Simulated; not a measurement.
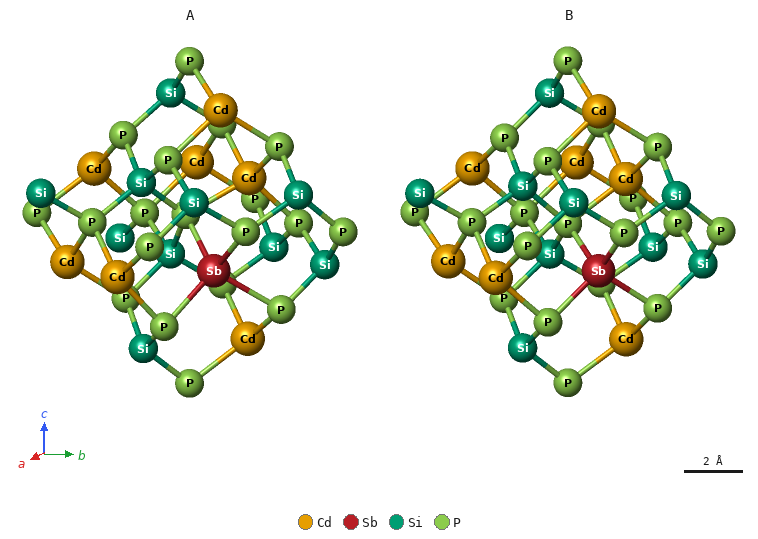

Two geometries of a defect cell of composition Cd15SbSi16P32, drawn at one scale. One is the start of a relaxation, the other its converged end. The picture is a ball-and-stick view of the atoms within 5.8 Å of the atom that moves most (axes of the cell of the calculation, reduced to other axes (origin shifted)), seen slightly off an axis. Lengths and directions refer to the drawn axes.

Level of theory: DFT, PBEsol, PAW, plane waves. Settings: plane-wave cutoff 420 eV; k-point mesh 1 × 1 × 1; mesh shifted by (0.25, 0.25, 0.25); collinear spin; atoms relaxed in a fixed cell; force threshold 0.03 eV/Å; at most 80 steps.

Question: Which one is relaxed?

Answer: Structure A is the relaxed one. After 7 geometry steps the energy has fallen by 0.968 eV per cell of the calculation. Largest force component: 1.7 eV/Å at the start, 0.012 eV/Å at the end. A P atom moves most: 0.35 Å along [−1 −1 2]. By element the largest moves are P 0.35 Å, Sb 0.30 Å, Si 0.15 Å, Cd 0.12 Å. The cell stays as it was. Among the contacts that change: P–Sb 2.539 → 2.724 Å, P–Sb 2.573 → 2.746 Å, P–Sb 2.541 → 2.684 Å, P–Sb 2.477 → 2.602 Å. Among the angles between lasting bonds that change: Sb–P–Si 108.7° → 93.9°, P–Sb–P 104.5° → 92.8°, P–Cd–P 106.4° → 95.6°. Cost: 7.8 s on 1 × NVIDIA GB200 with 8 threads of Arm Neoverse-V2, peak memory 2.1 GiB.
